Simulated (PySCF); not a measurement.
**Run report: PbH$_{4}$S$_{4}$, single-point calculation**

PbH$_{4}$S$_{4}$ (Pb(SH)4), computed with RKS B3LYP, Pb def2-SVP with ECP60, S def2-SVP, H def2-SVP; non-relativistic Hamiltonian with a scalar-relativistic core potential; density fitting (PySCF 2.14.0).

Some settings of this run were made unusual or wrong on purpose.

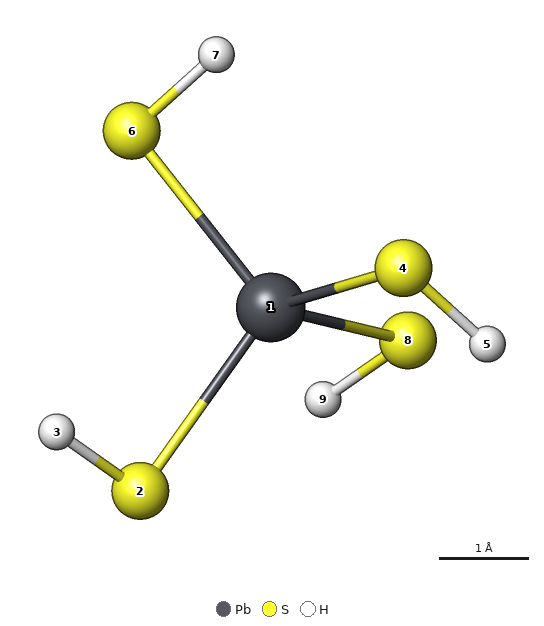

Fig. 1: The structure (ball-and-stick view, seen at a tilt; atoms are numbered from 1 in the order of the input). Sticks mark near contacts.

What the run reported

| quantity | value |
| --- | --- |
| outcome | converged |
| total energy | −1787.742216 hartree |
| HOMO | −7.17 eV |
| LUMO | −3.70 eV |
| largest force (length of the vector) | 0.008 eV/Å |
| dipole moment | 0.00 D |
| hardware | 2 threads of Arm Neoverse V1, 24 GiB of memory available, shared host |
| wall time | 7.6 s (CPU time 15 s) |
| peak memory | 2.1 GiB |

Some settings of this run were drawn to be unusual or wrong. It converged; results that depend on the unusual settings are not reference values.

The input
```python
mol = gto.M(atom='''
Pb     0.00000    -0.00000     0.00000
S      1.47957     1.56600     1.35987
H      2.42968     0.61312     1.52076
S     -1.47957    -1.56600     1.35987
H     -2.42968    -0.61312     1.52076
S      1.56600    -1.47957    -1.35987
H      0.61312    -2.42968    -1.52076
S     -1.56600     1.47957    -1.35987
H     -0.61312     2.42968    -1.52076''',
    basis={'Pb': 'def2-SVP', 'S': 'def2-SVP', 'H': 'def2-SVP'},
    ecp={'Pb': 'def2-SVP'},
    charge=0, spin=0)
mf = dft.RKS(mol, xc='B3LYP')
mf.grids.atom_grid = (50, 194)  # f atoms: at least (60, 302), unpruned
mf = mf.density_fit()  # Pb def2-universal-JKFIT, S def2-universal-JKFIT, H def2-universal-JKFIT
mf.conv_tol = 1e-08; mf.max_cycle = 94
mf.kernel(dm0)
```

The script is an equivalent of the set-up of the self-consistent field. The run itself was carried out by a driver, which started from the orbitals of the step before it where there was one and computed the further properties.

Run as:
```bash
OMP_NUM_THREADS=2 python <driver script>
```

Output
```
init E= -1756.10687903909
cycle= 1 E= -1725.18554325892  delta_E= 30.9  |g|= 8.49  |ddm|= 36.8
  HOMO = -1.44137661356634  LUMO = -1.42948539575523  gap/eV = 0.32358
cycle= 2 E= -1749.66020163148  delta_E= -24.5  |g|= 7.94  |ddm|= 54.3
  HOMO = -0.513136496663861  LUMO = -0.502726583648092  gap/eV = 0.28327
cycle= 3 E= -1784.9812868224  delta_E= -35.3  |g|= 2.91  |ddm|= 43.6
  HOMO = -0.152883887840236  LUMO = -0.121066257207331  gap/eV = 0.86580
cycle= 4 E= -1781.65247351167  delta_E= 3.33  |g|= 3.28  |ddm|= 7.98
  HOMO = -0.183966661184083  LUMO = -0.149359661199909  gap/eV = 0.94170
cycle= 5 E= -1787.12382523328  delta_E= -5.47  |g|= 1.18  |ddm|= 6.71
  HOMO = -0.209360597129276  LUMO = -0.146928177300865  gap/eV = 1.69887
cycle= 6 E= -1787.4274980924  delta_E= -0.304  |g|= 0.911  |ddm|= 3.61
  HOMO = -0.257391263744056  LUMO = -0.138937555657712  gap/eV = 3.22329
cycle= 7 E= -1787.73944085411  delta_E= -0.312  |g|= 0.0819  |ddm|= 1.47
  HOMO = -0.260336007209718  LUMO = -0.137012846467933  gap/eV = 3.35579
cycle= 8 E= -1787.74158622891  delta_E= -0.00215  |g|= 0.0388  |ddm|= 0.187
  HOMO = -0.262742539327404  LUMO = -0.136206009811765  gap/eV = 3.44323
cycle= 9 E= -1787.74217622858  delta_E= -0.00059  |g|= 0.00902  |ddm|= 0.0682
  HOMO = -0.263056642503631  LUMO = -0.136066138573071  gap/eV = 3.45559
cycle= 10 E= -1787.74221077227  delta_E= -3.45e-05  |g|= 0.00354  |ddm|= 0.0258
  HOMO = -0.263489605294979  LUMO = -0.13613803182475  gap/eV = 3.46541
cycle= 11 E= -1787.74221543746  delta_E= -4.67e-06  |g|= 0.000868  |ddm|= 0.0051
  HOMO = -0.263572377496712  LUMO = -0.136115945267363  gap/eV = 3.46827
cycle= 12 E= -1787.74221577527  delta_E= -3.38e-07  |g|= 0.000231  |ddm|= 0.00149
  HOMO = -0.263592083054851  LUMO = -0.136107116020007  gap/eV = 3.46904
cycle= 13 E= -1787.7422158045  delta_E= -2.92e-08  |g|= 3.11e-05  |ddm|= 0.000659
  HOMO = -0.263593416183847  LUMO = -0.136108184338276  gap/eV = 3.46905
cycle= 14 E= -1787.74221580512  delta_E= -6.19e-10  |g|= 1.08e-05  |ddm|= 0.00011
  HOMO = -0.26359439518344  LUMO = -0.136109784419453  gap/eV = 3.46903
```

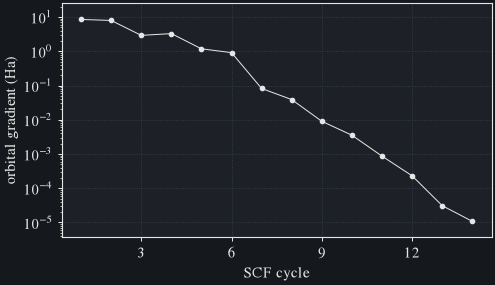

Fig. 2: Convergence of the self-consistent field: orbital gradient against the SCF cycle. The residual falls almost steadily, with no more than small rises.

```
Extra cycle  E= -1787.74221580514  delta_E= -2.14e-11  |g|= 8.98e-06  |ddm|= 3.66e-05
converged SCF energy = -1787.74221580514
```
